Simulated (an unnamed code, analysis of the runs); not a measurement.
# A homologous series of junctions, from (C≡C)1 chain with isocyanide ends, between Au (111) faces with adatoms, part 2 of 6

How fast does the conductance fall as the molecule grows?

unnamed code; DFT PBE, plane waves, PAW; relaxation of a junction, electrodes held but for their tips (the session's first sound run).

So far. Step 2 (Relaxing the junction, 80 atoms, molecule oligoyne 1 …): The largest force component on a free atom ends at 0.006 eV/Å, under the limit of 0.05. The apex atoms end 10.25 Å apart, and their nearest bridge atoms lie at 2.00 Å (Au–C) and 2.00 Å (Au–C).

## 3. The open system, 80 atoms, molecule oligoyne 1, isocyanide ends, units 1

This step: DFT PBE, plane waves, PAW; transmission of a junction between electrodes (unnamed code).

The cell is now read as a scatterer between two semi-infinite leads, named by two sites one period apart. The scattering states in its self-consistent potential are matched to the leads' states at each energy. A mesh across the current samples the surface zone of the faces.

File input.yaml:

```yaml
crystal:
  lattice:
    - [8.8246926292, 0.0, 0.0]
    - [4.4123463146, 7.6424079975, 0.0]
    - [0.0, 0.0, 31.8115963622]
  atoms:
    - { symbol: Au, position: [0.722222222, 0.722222222, 0.0] }
    - { symbol: Au, position: [0.722222222, 0.055555556, 0.0] }
    - { symbol: Au, position: [0.722222222, 0.388888889, 0.0] }
    - { symbol: Au, position: [0.055555556, 0.722222222, 0.0] }
    - { symbol: Au, position: [0.0555555557, 0.0555555557, 0.0] }
    - { symbol: Au, position: [0.0555555557, 0.3888888887, 0.0] }
    - { symbol: Au, position: [0.388888889, 0.722222222, 0.0] }
    - { symbol: Au, position: [0.3888888887, 0.0555555557, 0.0] }
    - { symbol: Au, position: [0.388888889, 0.388888889, 0.0] }
    - { symbol: Au, position: [0.8333333333, 0.8333333333, 0.07550005] }
    - { symbol: Au, position: [0.833333333, 0.166666667, 0.07550005] }
    - { symbol: Au, position: [0.833333333, 0.5, 0.07550005] }
    - { symbol: Au, position: [0.166666667, 0.833333333, 0.07550005] }
    - { symbol: Au, position: [0.1666666667, 0.1666666667, 0.07550005] }
    - { symbol: Au, position: [0.166666667, 0.5, 0.07550005] }
    - { symbol: Au, position: [0.5, 0.833333333, 0.07550005] }
    - { symbol: Au, position: [0.5, 0.166666667, 0.07550005] }
    - { symbol: Au, position: [0.5, 0.5, 0.07550005] }
    - { symbol: Au, position: [0.9444444443, 0.9444444443, 0.1510001] }
    - { symbol: Au, position: [0.944444444, 0.277777778, 0.1510001] }
    - { symbol: Au, position: [0.9444444443, 0.6111111113, 0.1510001] }
    - { symbol: Au, position: [0.277777778, 0.944444444, 0.1510001] }
    - { symbol: Au, position: [0.277777778, 0.277777778, 0.1510001] }
    - { symbol: Au, position: [0.277777778, 0.611111111, 0.1510001] }
    - { symbol: Au, position: [0.6111111113, 0.9444444443, 0.1510001] }
    - { symbol: Au, position: [0.611111111, 0.277777778, 0.1510001] }
    - { symbol: Au, position: [0.611111111, 0.611111111, 0.1510001] }
    - { symbol: Au, position: [0.0555555557, 0.0555555557, 0.22650015] }
    - { symbol: Au, position: [0.0555555557, 0.3888888887, 0.22650015] }
    - { symbol: Au, position: [0.055555556, 0.722222222, 0.22650015] }
    - { symbol: Au, position: [0.3888888887, 0.0555555557, 0.22650015] }
    - { symbol: Au, position: [0.388888889, 0.388888889, 0.22650015] }
    - { symbol: Au, position: [0.388888889, 0.722222222, 0.22650015] }
    - { symbol: Au, position: [0.722222222, 0.055555556, 0.22650015] }
    - { symbol: Au, position: [0.722222222, 0.388888889, 0.22650015] }
    - { symbol: Au, position: [0.722222222, 0.722222222, 0.22650015] }
    - { symbol: Au, position: [0.5, 0.5, 0.3010825493] }
    - { symbol: C, position: [0.5, 0.5, 0.3640145578] }
    - { symbol: "N", position: [0.5, 0.5, 0.4019521229] }
    - { symbol: C, position: [0.5, 0.5, 0.442763702] }
    - { symbol: C, position: [0.5, 0.5, 0.4817362481] }
    - { symbol: "N", position: [0.5, 0.5, 0.5225478272] }
    - { symbol: C, position: [0.5, 0.5, 0.5604853923] }
    - { symbol: Au, position: [0.5, 0.5, 0.6234174008] }
    - { symbol: Au, position: [0.277777778, 0.277777778, 0.6979998] }
    - { symbol: Au, position: [0.277777778, 0.611111111, 0.6979998] }
    - { symbol: Au, position: [0.277777778, 0.944444444, 0.6979998] }
    - { symbol: Au, position: [0.611111111, 0.277777778, 0.6979998] }
    - { symbol: Au, position: [0.611111111, 0.611111111, 0.6979998] }
    - { symbol: Au, position: [0.6111111113, 0.9444444443, 0.6979998] }
    - { symbol: Au, position: [0.944444444, 0.277777778, 0.6979998] }
    - { symbol: Au, position: [0.9444444443, 0.6111111113, 0.6979998] }
    - { symbol: Au, position: [0.9444444443, 0.9444444443, 0.6979998] }
    - { symbol: Au, position: [0.388888889, 0.388888889, 0.77349985] }
    - { symbol: Au, position: [0.388888889, 0.722222222, 0.77349985] }
    - { symbol: Au, position: [0.3888888887, 0.0555555557, 0.77349985] }
    - { symbol: Au, position: [0.722222222, 0.388888889, 0.77349985] }
    - { symbol: Au, position: [0.722222222, 0.722222222, 0.77349985] }
    - { symbol: Au, position: [0.722222222, 0.055555556, 0.77349985] }
    - { symbol: Au, position: [0.0555555557, 0.3888888887, 0.77349985] }
    - { symbol: Au, position: [0.055555556, 0.722222222, 0.77349985] }
    - { symbol: Au, position: [0.0555555557, 0.0555555557, 0.77349985] }
    - { symbol: Au, position: [0.5, 0.5, 0.8489999] }
    - { symbol: Au, position: [0.5, 0.833333333, 0.8489999] }
    - { symbol: Au, position: [0.5, 0.166666667, 0.8489999] }
    - { symbol: Au, position: [0.833333333, 0.5, 0.8489999] }
    - { symbol: Au, position: [0.8333333333, 0.8333333333, 0.8489999] }
    - { symbol: Au, position: [0.833333333, 0.166666667, 0.8489999] }
    - { symbol: Au, position: [0.166666667, 0.5, 0.8489999] }
    - { symbol: Au, position: [0.166666667, 0.833333333, 0.8489999] }
    - { symbol: Au, position: [0.1666666667, 0.1666666667, 0.8489999] }
    - { symbol: Au, position: [0.611111111, 0.611111111, 0.92449995] }
    - { symbol: Au, position: [0.6111111113, 0.9444444443, 0.92449995] }
    - { symbol: Au, position: [0.611111111, 0.277777778, 0.92449995] }
    - { symbol: Au, position: [0.9444444443, 0.6111111113, 0.92449995] }
    - { symbol: Au, position: [0.9444444443, 0.9444444443, 0.92449995] }
    - { symbol: Au, position: [0.944444444, 0.277777778, 0.92449995] }
    - { symbol: Au, position: [0.277777778, 0.611111111, 0.92449995] }
    - { symbol: Au, position: [0.277777778, 0.944444444, 0.92449995] }
    - { symbol: Au, position: [0.277777778, 0.277777778, 0.92449995] }
kpoints:
  mp_grid: { grid: [4, 4, 1] }
scf:
  occupations: { method: fermi_dirac, width: 0.1 }
hamiltonian:
  xc: pbe
output:
  transmission: { leads: [[71, 0]], e_range: [-0.7, 0.7], de: 0.035, kmesh: [4, 4] }
  dos: { projected: true, e_range: [-5, 4] }
  write_potential: true
  write_density: true
  volumetric_format: npy
```

Launch:

```sh
> dft run input.yaml --threads 16 --pin off --max-ram 61440MiB --backend cuda --events-out ev --progress --plain --runs-dir out --max-vram 78GiB
```

Numbers of over 12 decimals in the logs are rounded to 6 here.

Log:

```text
[...]
Crystal: 80 atoms, lattice volume = 2145.435 Å³
Basis set: ecut = 420 eV, 41945 PW (Γ)
Bands: 860, of which v1, the nominal top of the filled ones, is band 716 counted from 1 (715 counted from 0)
Symmetry: 12 space group operations
[...]
k-points: 4 of 16
[...]
SCF iter   1: F=—  HF=-974810.440566 eV  |F-HF|=—  |Δ(HF+E_count)|=         —  Δρ=4.79e-3  dr2=1.11e1  ethr=1.77e-3  ⟨swp⟩=6.0  Hψ=12914  notcnv=0  defer=222
[...]
SCF iter   6: F=—  HF=-974809.991374 eV  |F-HF|=—  |Δ(HF+E_count)|=   1.80e-2  Δρ=3.12e-4  dr2=2.38e-2  ethr=6.02e-6  ⟨swp⟩=1.0  Hψ=3032  notcnv=0  defer=396
[...]
SCF iter  10: F=—  HF=-974809.932088 eV  |F-HF|=—  |Δ(HF+E_count)|=   1.15e-2  Δρ=1.59e-5  dr2=6.15e-5  ethr=2.17e-8  ⟨swp⟩=1.8  Hψ=3108  notcnv=0  defer=396
[...]
SCF iter  12: F=-974809.956376 eV  HF=-974809.956376 eV  |F-HF|=1.40e-9  |Δ(HF+E_count)|=   1.32e-8  Δρ=3.21e-7  dr2=2.75e-9  ethr=2.72e-12  ⟨swp⟩=2.0  Hψ=11736  notcnv=0
SCF 1 converged in 12 iterations: F = -974809.956376 eV  dr2 = 2.75e-9
[...]
transmission: 24 of 200 steps passed
transmission: 46 of 200 steps passed
[...]
transmission: 200 of 200 steps passed
[...]
SCF converged after 12 iterations
[...]
--- Transmission ---
  basis      : 595 plane waves across, 50 finite elements along
  points     : 4, standing for a mesh of 4 x 4
  on the GPU : 4 of these points
  filling    : by the input's occupations and mesh, since the crystals that have channels conduct as metals do. If one of these is a semiconductor, that mesh has misplaced its level
  energies   : 41 from -0.700000 to 0.700000 eV about the Fermi level, 0.035000 eV apart; the leads are filled to 0.000000 eV, and channels, transmission and decay are at 0.000000 eV
  crystal 0  : Au9, at the sites [71, 0], period 2.4018 Å, over 19.21 Å; its Hamiltonian steps by up to 21.3 meV
    offset         : up to 0.0000 Å between an atom of the period and one for which it stands
    filled         : 2.2 meV over the level at which it is neutral
    channels       : 7.687500e0 a spin
    conductance    : 8.8284e14 S/m² at 300 K; may be off by some 0.0 % by where its bands' edges are placed, 11.4 % from the k-mesh, 0.0 % from the distance to neutral
  junction   : crystal 0 to crystal 0, -0.50 to 28.91 Å
    transmission   : 9.285971e-2 a spin
    conductance    : 1.1233e13 S/m² at 300 K (1.0936e13 on every other point, 1.1181e13 on every other energy)
    error estimate : 0.5 % from the energy spacing and 2.5 % from band edges of the leads and from resonances (wavevectors taken as independent; lower de), 3.9 % from the k-mesh, 25.4 % from the steps of its leads' Hamiltonians or their offsets (lay more layers), 1.3 % from the distance to neutral
    resistance     : 8.7893e-2 Ω µm² beyond half of each lead's own
```

Elapsed: 74 s, on 1 × NVIDIA GB200 with 16 threads of Arm Neoverse V2, shared host; peak memory 9.7 GiB; 9.9 min of CPU time.

Numbers from this step:

```yaml
energy_at_zero_smearing: -974809.4661 eV
transmission_at_the_energy_nearest_the_fermi_level_one_spin: 0.09286
step_of_the_lead_s_hamiltonian: 21.3 meV
conductance_of_the_junction: 0.09778 G₀
conductance_of_the_bulk_lead_a_3x3_cell_mean_over_the_mesh: 7.685 G₀
channels_of_the_bulk_lead_one_spin_mean_over_the_mesh: 7.688
```

The transmission, one spin by energy, zero at the Fermi level:

| energy (eV) | transmission, one spin |
| --- | --- |
| -0.700 | 0.00745 |
| -0.630 | 0.00877 |
| -0.525 | 0.0113 |
| -0.455 | 0.0137 |
| -0.385 | 0.0176 |
| -0.280 | 0.0257 |
| -0.210 | 0.0337 |
| -0.140 | 0.0457 |
| -0.035 | 0.0766 |
| 0.000 | 0.0929 |
| 0.035 | 0.114 |
| 0.140 | 0.233 |
| 0.210 | 0.432 |
| 0.280 | 0.761 |
| 0.385 | 1.63 |
| 0.420 | 1.88 |
| 0.455 | 1.87 |
| 0.525 | 1.27 |
| 0.630 | 0.621 |
| 0.700 | 0.437 |

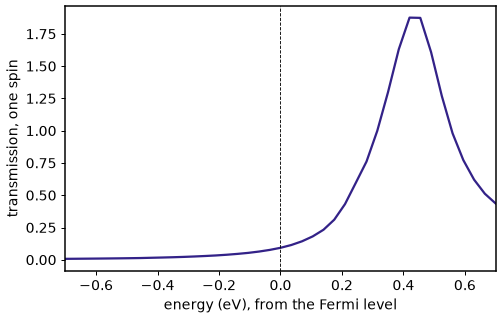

Transmission, one spin against energy.

Table of open channels of the lead, one spin by energy, zero at the Fermi level:

| energy (eV) | open channels of the lead, one spin |
| --- | --- |
| -0.700 | 5.69 |
| -0.595 | 5.81 |
| -0.490 | 5.81 |
| -0.385 | 6.56 |
| -0.315 | 7.31 |
| -0.210 | 7.69 |
| -0.105 | 7.69 |
| 0.000 | 7.69 |
| 0.105 | 7.69 |
| 0.210 | 7.31 |
| 0.315 | 7.31 |
| 0.385 | 7.31 |
| 0.490 | 7.31 |
| 0.595 | 7.31 |
| 0.700 | 7.31 |

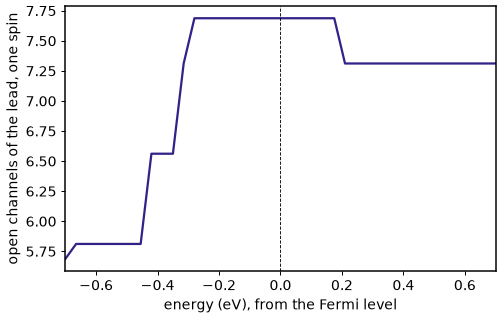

Open channels of the lead, one spin against energy.

The planar mean of the electrostatic potential energy, less the Fermi level oscillates, so the rows of the table below give means over windows of 2 Å about each position, cut where the curve ends. Its first 14 maxima inside the range that stand out by 2 % of the span (Å: eV): 1.2: 0.911, 3.7: 0.812, 5.9: 0.679, 8.8: 3.45, 10.8: 4.24, 12.2: 3.53, 13.5: 3.33, 14.7: 3.46, 15.9: 3.38, 17.2: 3.54, 18.7: 4.24, 20.6: 3.50, 23.3: 0.634, 25.8: 0.914. Its first 14 minima: 2.5: -16.0, 4.9: -16.2, 7.1: -15.6, 9.6: 2.56, 11.5: 2.99, 12.8: 2.79, 14.0: 2.63, 15.5: 2.67, 16.6: 2.80, 17.7: 2.97, 19.9: 2.56, 22.1: -15.7, 24.6: -16.2, 27.0: -16.1.

Planar mean of the electrostatic potential energy, less the Fermi level against z; means over each step:

| z (Å) | planar mean of the electrostatic potential energy, less the Fermi level (eV) |
| --- | --- |
| 0 | -9.46 |
| 2 | -8.60 |
| 4 | -6.98 |
| 6 | -6.24 |
| 8 | -4.96 |
| 10 | 3.29 |
| 12 | 3.23 |
| 14 | 3.08 |
| 16 | 3.00 |
| 18 | 3.55 |
| 20 | 3.04 |
| 22 | -8.71 |
| 24 | -7.83 |
| 26 | -6.43 |
| 28 | -6.48 |
| 30 | -7.94 |

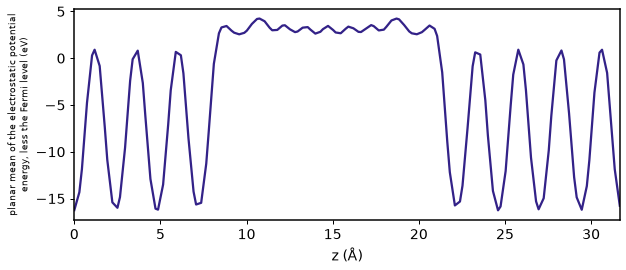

Planar mean of the electrostatic potential energy, less the Fermi level, plotted against z.

By hand: the program gives 1.1233 × 10^13 S/m² over the cell's cross-section of 67.44 Å² = 6.744 × 10^-19 m², so one cell conducts 7.576 × 10^-6 S. Divided by G0 = 2e²/h = 7.748 × 10^-5 S this is 0.0978 G0, a resistance of 132 kΩ.

The conductance is 0.0978 G₀. The value hangs on where a semilocal functional puts the molecule's levels, which is known only roughly. The lead's Hamiltonian steps by 21.3 meV, which the program lets pass, though it counts in the error estimate. The largest term of the program's error estimate is 25 %, from the steps of its leads' Hamiltonians or their offsets.

## 4. Conductance and thermopower from T(E), 80 atoms

This step: Landauer integrals over the computed T(E), interpolated linearly between its energies (analysis of the runs above).

Conductance and thermopower are moments of T(E) over the thermal window; sliding the window along E stands for a gate that leaves T(E) rigid.

This step gave:

```yaml
conductance_at_300_k_interpolated_from_t_e: 0.09828 G₀
thermopower_at_300_k: -45.14 μV/K
lorenz_number_over_l0: 1.098
```

T(E) held rigid; rough near sharp steps of T(E). Conductance at 300 K against shift of the leads' level:

| shift of the leads' level (eV) | conductance at 300 K (G₀) |
| --- | --- |
| -0.350 | 0.0202 |
| -0.300 | 0.0243 |
| -0.250 | 0.0295 |
| -0.200 | 0.0362 |
| -0.150 | 0.0451 |
| -0.100 | 0.0572 |
| -0.050 | 0.0740 |
| 0.000 | 0.0983 |
| 0.050 | 0.134 |
| 0.100 | 0.190 |
| 0.150 | 0.281 |
| 0.200 | 0.429 |
| 0.250 | 0.646 |
| 0.300 | 0.938 |
| 0.350 | 1.3 |

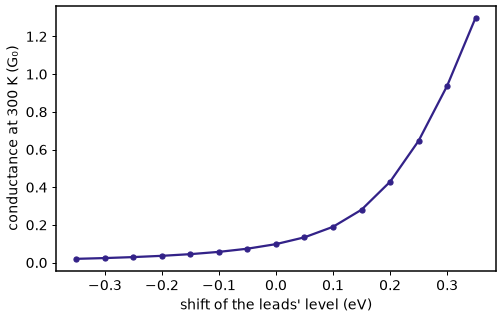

Conductance at 300 K against shift of the leads' level.

T(E) held rigid; rough near sharp steps of T(E). Thermopower at 300 K against shift of the leads' level:

| shift of the leads' level (eV) | thermopower at 300 K (μV/K) |
| --- | --- |
| -0.350 | -26.5 |
| -0.300 | -28.0 |
| -0.250 | -29.6 |
| -0.200 | -31.6 |
| -0.150 | -34.1 |
| -0.100 | -37.1 |
| -0.050 | -40.8 |
| 0.000 | -45.1 |
| 0.050 | -50.3 |
| 0.100 | -56.3 |
| 0.150 | -62.1 |
| 0.200 | -62.6 |
| 0.250 | -57.3 |
| 0.300 | -50.7 |
| 0.350 | -38.8 |

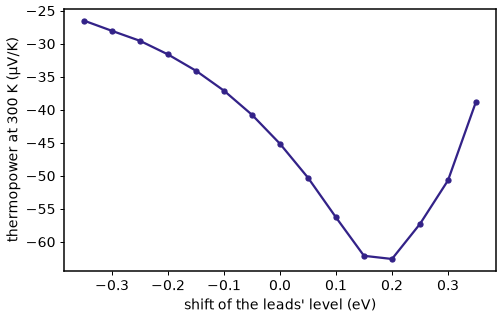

Thermopower at 300 K against shift of the leads' level.

The two levels move by half the bias each and T(E) is held rigid. Table of current from the zero-bias T(E) by bias:

| bias (V) | current from the zero-bias T(E) (μA) |
| --- | --- |
| 0.000 | 0 |
| 0.100 | 0.777 |
| 0.200 | 1.65 |
| 0.300 | 2.74 |
| 0.400 | 4.25 |
| 0.500 | 6.44 |
| 0.600 | 9.59 |
| 0.700 | 14.0 |
| 0.800 | 19.8 |

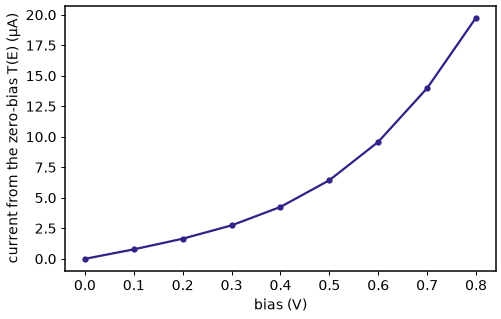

Current from the zero-bias T(E) against bias.

By hand, Mott's formula: S = −(π²k²T/3e) d ln T/dE, and π²k²T/3e = 7.33 μV/K × eV at 300 K. The computed T is 0.0638 at -0.070 eV and 0.143 at +0.070 eV, so d ln T/dE ≈ 5.77 per eV and S ≈ -42.3 μV/K, against -45.1 from the integrals.

The thermopower is -45.1 μV/K. The Lorenz ratio is 1.10, where the Wiedemann-Franz law gives 1. These values rest on a semilocal level alignment and on the mesh across the current. Moving the level by up to 0.1 eV either way gives -56 to -37 μV/K.

[end of part 2 of 6]

[Logs are printed without paths, hosts, clocks, repeated set-up lines and the standing remarks that a program may print on its own settings, such as how far it seeks lower states.]

[Hosts, paths, dates, database ids (printed as entryN), source tags and the programs' standing remarks are cut or masked in the printed files.]
